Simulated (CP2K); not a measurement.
# Core excitations of 2-vinylfuran

Wanted: line positions and strengths at the O K edge of 2-vinylfuran.

Calculated with CP2K 2026.2; linear-response TDDFT with core-valence separation, all-electron GAPW.

### 1. The structure

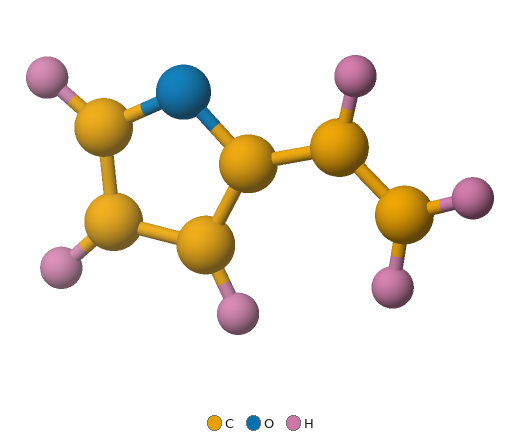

The starting structure, seen tilted (carbon orange, oxygen blue, hydrogen pink).

Bond lengths: C1–C2 1.338 Å, C2–C3 1.422 Å, C3–C4 1.392 Å, C4–C5 1.416 Å, C5–C6 1.370 Å, C3–O7 1.380 Å, C6–O7 1.354 Å, C1–H8 1.086 Å, C1–H9 1.084 Å, C2–H10 1.087 Å, C4–H11 1.081 Å, C5–H12 1.080 Å, C6–H13 1.081 Å. Angles: C1–C2–C3 123.3°, C1–C2–H10 119.7°, C3–C2–H10 117.0°, C2–C1–H8 120.0°, C2–C1–H9 123.2°, H8–C1–H9 116.9°, C2–C3–C4 131.6°, C2–C3–O7 121.4°, C4–C3–O7 107.0°, C3–C4–C5 108.2°, C3–C4–H11 125.6°, C5–C4–H11 126.2°, C4–C5–C6 105.7°, C4–C5–H12 127.8°.

### 2. Relaxing the start structure

The start structure is a rough guess, built from the bonding pattern.

run.inp

```
&GLOBAL
  PROJECT mol
  RUN_TYPE GEO_OPT
  PRINT_LEVEL LOW
  PREFERRED_DIAG_LIBRARY SCALAPACK
&END GLOBAL
&MOTION
  &GEO_OPT
    OPTIMIZER BFGS
    MAX_ITER 60
    MAX_FORCE 6.0E-4
    MAX_DR 6.0E-3
    RMS_DR 3.0E-3
  &END GEO_OPT
&END MOTION
&FORCE_EVAL
  &DFT
    BASIS_SET_FILE_NAME BASIS_MOLOPT_UZH
    POTENTIAL_FILE_NAME POTENTIAL_UZH
    CHARGE 0
    &MGRID
      CUTOFF 320
      REL_CUTOFF 40
    &END MGRID
    &SCF
      EPS_SCF 1.0E-6
      MAX_SCF 60
    &END SCF
    &XC
      &XC_FUNCTIONAL PBE
      &END XC_FUNCTIONAL
    &END XC
  &END DFT
  &SUBSYS
    &CELL
      ABC 14 14 14
      PERIODIC XYZ
    &END CELL
    &TOPOLOGY
      &CENTER_COORDINATES
      &END CENTER_COORDINATES
    &END TOPOLOGY
    &COORD
      C    -2.434400    0.237000    0.026500
      C    -1.448800   -0.616300    0.329600
      C    -0.072100   -0.318900    0.135900
      C     0.568600    0.810900   -0.365200
      C     1.964100    0.575000   -0.338900
      C     2.118400   -0.685300    0.175500
      O     0.912200   -1.228800    0.462600
      H    -3.468700   -0.046100    0.196800
      H    -2.258400    1.222000   -0.390800
      H    -1.688800   -1.590900    0.745800
      H     0.078800    1.709600   -0.712500
      H     2.754200    1.240700   -0.655200
      H     2.974800   -1.308900    0.390100
    &END COORD
    &KIND C
      BASIS_SET TZV2P-MOLOPT-PBE-GTH-q4
      POTENTIAL GTH-PBE-q4
    &END KIND
    &KIND O
      BASIS_SET TZV2P-MOLOPT-PBE-GTH-q6
      POTENTIAL GTH-PBE-q6
    &END KIND
    &KIND H
      BASIS_SET TZV2P-MOLOPT-PBE-GTH-q1
      POTENTIAL GTH-PBE-q1
    &END KIND
  &END SUBSYS
&END FORCE_EVAL
```

The run is started by

```
> OMP_NUM_THREADS=2 cp2k.psmp -i run.inp -o run.out
```

Numbers of over 12 decimals in the logs are rounded to 6 here.

The program printed:

```text
 [... set-up and first SCF ...]
    19 DIIS/Diag.  0.86E-06    1.8     0.00000090       -53.6656218049  2.34E-13
  *** SCF run converged in    19 steps ***
  Electronic density on regular grids:        -35.9999999931        0.0000000069
  Core density on regular grids:               35.9999999975       -0.0000000025
  Total charge density on r-space grids:        0.0000000044
  Total charge density g-space grids:           0.0000000044
  Overlap energy of the core charge distribution:               4.03555e-06
[...]
Total charge density on r-space grids:        0.0000000188
  Total charge density g-space grids:           0.0000000188
  Overlap energy of the core charge distribution:               3.68139e-06
  Self energy of the core charge distribution:               -129.969787
  Core Hamiltonian energy:                                     39.763708
  Hartree energy:                                              52.568926
  Exchange-correlation energy:                                -16.031312
  Total energy:                                               -53.668461
 ENERGY| Total FORCE_EVAL ( QS ) energy [hartree]            -53.668461
```

Run time: 6.7 min. Hardware: 2 threads of Arm Neoverse V1, shared host; peak memory 1.5 GiB.

The optimisation converged. Bond lengths (Å): C1–C2 1.346, C2–C3 1.443, C3–C4 1.379, C3–O7 1.388, C4–C5 1.426, C5–C6 1.369, C6–O7 1.370, C–H 1.083 to 1.092.

### 3. O K edge, PBEh(45%), aug-cc-pVDZ

One atom of each bonding pattern is excited: O7 (bonded to 2 C).

run.inp

```
&GLOBAL
  PROJECT mol
  RUN_TYPE ENERGY
  PRINT_LEVEL LOW
  PREFERRED_DIAG_LIBRARY SCALAPACK
&END GLOBAL
&FORCE_EVAL
  &DFT
    BASIS_SET_FILE_NAME EMSL_BASIS_SETS
    POTENTIAL_FILE_NAME POTENTIAL
    AUTO_BASIS RI_XAS MEDIUM
    CHARGE 0
    &MGRID
      CUTOFF 300
      REL_CUTOFF 50
      NGRIDS 5
    &END MGRID
    &QS
      METHOD GAPW
    &END QS
    &POISSON
      PERIODIC NONE
      PSOLVER WAVELET
    &END POISSON
    &SCF
      SCF_GUESS ATOMIC
      EPS_SCF 1.0E-07
      MAX_SCF 60
    &END SCF
    &XC
      &XC_FUNCTIONAL
        &HYB_GGA_XC_PBEH
          _BETA 0.45
        &END HYB_GGA_XC_PBEH
      &END XC_FUNCTIONAL
      &HF
        FRACTION 0.45
        &MEMORY
          MAX_MEMORY 4800
        &END MEMORY
      &END HF
    &END XC
    &XAS_TDP
      &DONOR_STATES
        DEFINE_EXCITED BY_INDEX
        ATOM_LIST 7
        STATE_TYPES 1s
        N_SEARCH 7
        LOCALIZE
      &END DONOR_STATES
      TAMM_DANCOFF T
      N_EXCITED 30
      GRID O 150 200
      &KERNEL
        RI_REGION 3
        &XC_FUNCTIONAL
          &HYB_GGA_XC_PBEH
            _BETA 0.45
          &END HYB_GGA_XC_PBEH
        &END XC_FUNCTIONAL
        &EXACT_EXCHANGE
          FRACTION 0.45
        &END EXACT_EXCHANGE
      &END KERNEL
    &END XAS_TDP
    &LOCALIZE
    &END LOCALIZE
  &END DFT
  &SUBSYS
    &CELL
      ABC 15 15 15
      PERIODIC NONE
    &END CELL
    &TOPOLOGY
      &CENTER_COORDINATES
      &END CENTER_COORDINATES
    &END TOPOLOGY
    &COORD
      C    -2.506964    0.199663    0.043825
      C    -1.444217   -0.582641    0.310132
      C    -0.059460   -0.234383    0.098684
      C     0.615351    0.867756   -0.382796
      C     2.007544    0.562874   -0.330813
      C     2.107472   -0.703329    0.179208
      O     0.863712   -1.210755    0.446953
      H    -3.518830   -0.152654    0.236436
      H    -2.399654    1.203087   -0.369337
      H    -1.601294   -1.580394    0.725795
      H     0.163442    1.789218   -0.732206
      H     2.832478    1.199478   -0.631355
      H     2.940421   -1.357919    0.405475
    &END COORD
    &KIND C
      BASIS_SET aug-cc-pVDZ
      POTENTIAL ALL
    &END KIND
    &KIND O
      BASIS_SET aug-cc-pVDZ
      POTENTIAL ALL
    &END KIND
    &KIND H
      BASIS_SET aug-cc-pVDZ
      POTENTIAL ALL
    &END KIND
  &END SUBSYS
&END FORCE_EVAL
```

The program printed:

```text
[banner, memory and clock lines left out]
 [... set-up lines ...]
 [... banner ...]
 TOTAL NUMBERS AND MAXIMUM NUMBERS
  Total number of            - Atomic kinds:                                   3
                             - Atoms:                                         13
                             - Shell sets:                                    86
                             - Shells:                                        93
                             - Primitive Cartesian functions:                161
                             - Cartesian basis functions:                    229
                             - Spherical basis functions:                    215
  Maximum angular momentum of the orbital basis functions:                     2
 SCF PARAMETERS         Density guess:                                    ATOMIC
                        max_scf:                                              60
                        max_scf_history:                                       0
                        max_diis:                                              4
                        eps_scf:                                        1.00E-07
                        eps_scf_history:                                0.00E+00
                        eps_diis:                                       1.00E-01
                        eps_eigval:                                     1.00E-05
                        level_shift [a.u.]:                             0.000000
                        Mixing method:                           DIRECT_P_MIXING
                        No outer SCF
 Extrapolation method: initial_guess
 Number of electrons:                                                         50
 Number of occupied orbitals:                                                 25
 Number of molecular orbitals:                                                25
 Number of orbital functions:                                                215
 Number of independent orbital functions:                                    215
 SCF WAVEFUNCTION OPTIMIZATION
  Step     Update method      Time    Convergence         Total energy    Change
     1 P_Mix/Diag. 0.40E+00   23.5     2.26811740      -309.2459946915 -3.09E+02
     2 P_Mix/Diag. 0.40E+00    5.0     1.41042688      -308.1415019728  1.10E+00
     3 P_Mix/Diag. 0.40E+00    5.0     0.88485978      -307.6382172900  5.03E-01
     4 P_Mix/Diag. 0.40E+00    5.0     0.54692810      -307.3972849402  2.41E-01
     5 P_Mix/Diag. 0.40E+00    5.0     0.33522243      -307.2754476570  1.22E-01
     6 P_Mix/Diag. 0.40E+00    5.0     0.20372691      -307.2107774505  6.47E-02
     7 P_Mix/Diag. 0.40E+00    5.0     0.12286191      -307.1751127445  3.57E-02
     8 P_Mix/Diag. 0.40E+00    5.0     0.07354657      -307.1548867613  2.02E-02
     9 DIIS/Diag.  0.12E-02    5.0     0.05456600      -307.1431922456  1.17E-02
    10 DIIS/Diag.  0.82E-04    4.9     0.00011863      -307.1263291643  1.69E-02
    11 DIIS/Diag.  0.60E-04    5.0     0.00034799      -307.1263291862 -2.20E-08
    12 DIIS/Diag.  0.74E-04    5.0     0.00018430      -307.1263292069 -2.07E-08
    13 DIIS/Diag.  0.59E-05    5.0     0.00001575      -307.1263292140 -7.12E-09
    14 DIIS/Diag.  0.16E-05    5.0     0.00000393      -307.1263292141 -1.02E-10
    15 DIIS/Diag.  0.19E-05    5.0     0.00000095      -307.1263292141 -1.08E-11
    16 DIIS/Diag.  0.12E-05    4.9     0.00000065      -307.1263292141 -1.48E-12
    17 DIIS/Diag.  0.16E-06    4.9     0.00000029      -307.1263292141 -6.25E-13
    18 DIIS/Diag.  0.15E-06    4.9     0.00000016      -307.1263292141 -3.98E-13
    19 DIIS/Diag.  0.19E-07    5.0     0.00000001      -307.1263292141  1.71E-13
  *** SCF run converged in    19 steps ***
  Electronic density on regular grids:        -36.9626411837       13.0373588163
  Core density on regular grids:               50.0000000000       -0.0000000000
  Hard and soft densities (Lebedev):         -276.4497687923     -263.4124095239
  Total Rho_soft + Rho1_hard - Rho1_soft      -50.0000004520
  Total charge density (r-space):              -0.0000004520
  Total Rho_soft + Rho0_soft (g-space):        -0.0000005321
  Overlap energy of the core charge distribution:               1.42822e-05
  Self energy of the core charge distribution:               -256.049444
  Core Hamiltonian energy:                                    -47.739878
  Hartree energy:                                              96.026273
  Exchange-correlation energy:                                 -9.829653
  Hartree-Fock Exchange energy:                               -18.622016
  GAPW| Exc from hard and soft atomic rho1:                   -14.526793
  GAPW| local Eh = 1 center integrals:                        -56.384833
  Total energy:                                              -307.126329
  !===========================================================================!
  !                              XAS TDP                                      !
  !    Starting TDDFPT driven X-rays absorption spectroscopy calculations     !
  !===========================================================================!
  # Create and initialize the XAS_TDP environment
 LOCALIZE| The spread relative to a set of orbitals is computed
 LOCALIZE| Orbitals to be localized: Those with index between          1 and        7
 LOCALIZE| Spread defined by the Berry phase operator
 LOCALIZE| Optimal unitary transformation generated by Jacobi algorithm
  XAS_TDP| Reference calculation: Restricted Closed-Shell Kohn-Sham
  XAS_TDP| Tamm-Dancoff Approximation (TDA): On
  XAS_TDP| Transition Dipole Representation: VELOCITY
  XAS_TDP| EPS_PGF_XAS: 1.0E-05 (= EPS_PGF_ORB)
  XAS_TDP| EPS_FILTER: 1.0E-10
  XAS_TDP| Radial Grid(s) Info: Kind,  na,  nr
                                   O, 150, 200
  XAS_TDP| RI Region's Radius:  3.00 Ang
  XAS_TDP| XC Kernel Functional(s) used for the kernel:
 [... set-up lines ...]
  XAS_TDP| Exact Exchange Kernel: Yes
  EXACT_EXCHANGE| Scale: 0.450
  EXACT_EXCHANGE| Potential : Coulomb
  EXACT_EXCHANGE| EPS_SCREENING: 1.0E-08
  XAS_TDP| Overlap matrix occupation:  1.00
  # Localizing core orbitals for better identification
    Spread Functional     sum_in -w_i ln(|z_in|^2)    sum_in w_i(1-|z_in|^2)
                          sum_in w_i(1-|z_in|^2)/n
    Initial Spread (Berry) :                 2.2834934260        2.2515177093
                                             0.3216453870
    Localization by iterative Jacobi rotation
    Localization  for spin   1 converged in      3 iterations
    Spread Functional     sum_in -w_i ln(|z_in|^2)    sum_in w_i(1-|z_in|^2)
                          sum_in w_i(1-|z_in|^2)/n
    Total Spread (Berry) :                   0.6441932894        0.6436938920
                                             0.0919562703
  # Diagonalize localized MOs wrt the KS matrix in the subspace of each excited
    atom for better donor state identification.
  # Assign the relevant subset of the    7  lowest energy MOs to excited atoms
                    Associated    Associated        Distance to   MO spread (Ang^2)
  Spin  MO index    atom index     atom kind    MO center (Ang)   -w_i ln(|z_ij|^2)
     1         1             7             O          1.132E-04           1.498E-02
  # Integrating the xc kernel on the atomic grids ...
      Excited atom, natoms in RI_REGION:
                 7                    8
  # Computing the RI 3-center Coulomb integrals ...
  # Computing the RI 3-center Exchange integrals for batch    1(/   1) of 1 atoms of kind: O
  # Start of calculations for donor state of type 1s for atom   7 of kind O
    The following localized MO(s) have been associated with the donor state(s)
    based on the overlap with the components of a minimal STO basis:
                                             Spin   MO index     overlap(sum)
                                                1          1          0.99500
    The next best overlap for spin 1 is 0.00000 for MO with index    1
    Mulliken population analysis retricted to the associated MO(s) yields:
                                                  Spin  MO index     charge
                                                     1         1      0.995
    Calculations done:
    First singlet XAS excitation energy (eV):                530.354359
  !===========================================================================!
  !     End of TDDFPT driven X-rays absorption spectroscopy calculations      !
  !===========================================================================!
 ENERGY| Total FORCE_EVAL ( QS ) energy [hartree]           -307.126329
```

Wall time 2 min (2 threads); peak memory 2.8 GiB; 3.5 min of CPU time.

215 basis functions. The leading line of an atom is its first one with 35 % of the strongest within 2.5 eV of its lowest line over the strength cut. The first lines with a strength over 0.0015, states within 0.01 eV together:

```tsv
atom	energy (eV)	states	strength, one atom
O7 (bonded to 2 C)	530.35	1	0.0252
	533.51	1	0.0018
	533.95	1	0.0132
	534.08	1	0.0057
	534.68	1	0.0105
	534.89	1	0.0259
	535.21	1	0.0026
```

On this uncorrected scale the thresholds (GW2X ionisation energy less its shift, from the run below) lie at O7 535.0 eV; lines above them are discretised continuum.

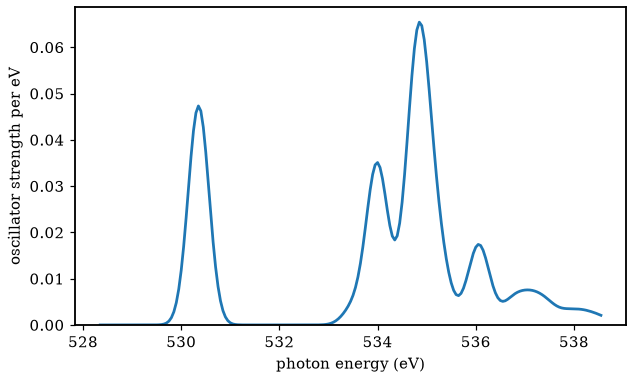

The O K spectrum of all atoms, Gaussian full width 0.5 eV.

### 4. GW2X correction, O K edge

Changed: GW2X switched on. The orbitals of the earlier run with this functional and basis are copied in, so most of the SCF is skipped.

Changes to run.inp since step 3:

```diff
@@ -25,3 +25,3 @@
     &SCF
-      SCF_GUESS ATOMIC
+      SCF_GUESS RESTART
       EPS_SCF 1.0E-07
@@ -64,2 +64,4 @@
       &END KERNEL
+      &GW2X
+      &END GW2X
     &END XAS_TDP
```

The program printed:

```text
 [... SCF ...]
 Total energy:                                              -307.126329
 [...]
  # Start of calculations for donor state of type 1s for atom   7 of kind O
    The following localized MO(s) have been associated with the donor state(s)
    based on the overlap with the components of a minimal STO basis:
                                             Spin   MO index     overlap(sum)
                                                1          1          0.99500
    The next best overlap for spin 1 is 0.00000 for MO with index    1
    Mulliken population analysis retricted to the associated MO(s) yields:
                                                  Spin  MO index     charge
                                                     1         1      0.995
    - GW2X correction for donor MO with spin  1 and MO index    1:
                             iteration                convergence (eV)
                                     1                       16.760981
                                     2                        5.224151
                                     3                        0.163668
                                     4                        0.000128
      Final GW2X shift for this donor MO (eV):   4.361551
    Calculations done:
    First singlet XAS excitation energy (eV):                534.715910
    Ionization potentials for XPS (GW2X):                    539.332449
  !===========================================================================!
  !     End of TDDFPT driven X-rays absorption spectroscopy calculations      !
  !===========================================================================!
 ENERGY| Total FORCE_EVAL ( QS ) energy [hartree]           -305.530125
```

Wall time 34 s (2 threads); peak memory 2.9 GiB; 62 s of CPU time.

The closing ENERGY line (-305.530 Ha) differs from the SCF total energy (-307.126 Ha); it is printed after the GW2X step and isn't used here.

Against PBEh(45%) in aug-cc-pVDZ, the leading line moves by +4.37 eV, to 534.72 eV.

```tsv
atom	GW2X shift (eV)	core ionisation energy (eV)	leading line (eV)	term value (eV)
O7	4.36	539.33	534.72	4.61
```

### 5. Another functional, O K edge

Changed: functional from PBEh(45%) to PBE.

Changes to run.inp since step 3:

```diff
@@ -31,12 +31,5 @@
       &XC_FUNCTIONAL
-        &HYB_GGA_XC_PBEH
-          _BETA 0.45
-        &END HYB_GGA_XC_PBEH
+        &PBE
+        &END PBE
       &END XC_FUNCTIONAL
-      &HF
-        FRACTION 0.45
-        &MEMORY
-          MAX_MEMORY 4800
-        &END MEMORY
-      &END HF
     &END XC
@@ -56,9 +49,5 @@
         &XC_FUNCTIONAL
-          &HYB_GGA_XC_PBEH
-            _BETA 0.45
-          &END HYB_GGA_XC_PBEH
+          &PBE
+          &END PBE
         &END XC_FUNCTIONAL
-        &EXACT_EXCHANGE
-          FRACTION 0.45
-        &END EXACT_EXCHANGE
       &END KERNEL
```

The program printed:

```text
 [... SCF ...]
 Total energy:                                              -307.086828
 [...]
  # Start of calculations for donor state of type 1s for atom   7 of kind O
    The following localized MO(s) have been associated with the donor state(s)
    based on the overlap with the components of a minimal STO basis:
                                             Spin   MO index     overlap(sum)
                                                1          1          0.99284
    The next best overlap for spin 1 is 0.00000 for MO with index    1
    Mulliken population analysis retricted to the associated MO(s) yields:
                                                  Spin  MO index     charge
                                                     1         1      0.993
    Calculations done:
    First singlet XAS excitation energy (eV):                510.890413
  !===========================================================================!
  !     End of TDDFPT driven X-rays absorption spectroscopy calculations      !
  !===========================================================================!
 ENERGY| Total FORCE_EVAL ( QS ) energy [hartree]           -307.086828
```

The job ended after 78 s (2 threads; peak memory 1.7 GiB).

Against PBEh(45%) in aug-cc-pVDZ, the leading line moves by -19.46 eV, to 510.89 eV; the strength of O7's goes from 0.0252 to 0.0084, so the two may not be the same state. The next line of O7 over the strength cut lies 1.70 eV higher, against 3.16.

[end of part 1 of 2]

[Banner, clock and machine lines of the logs are left out without a mark of their own.]

[Logs are printed without paths, hosts, clocks, repeated set-up lines and the standing remarks that a program may print on its own settings, such as how far it seeks lower states.]

[Hosts, paths, dates, database ids (printed as entryN), source tags and the programs' standing remarks are cut or masked in the printed files.]
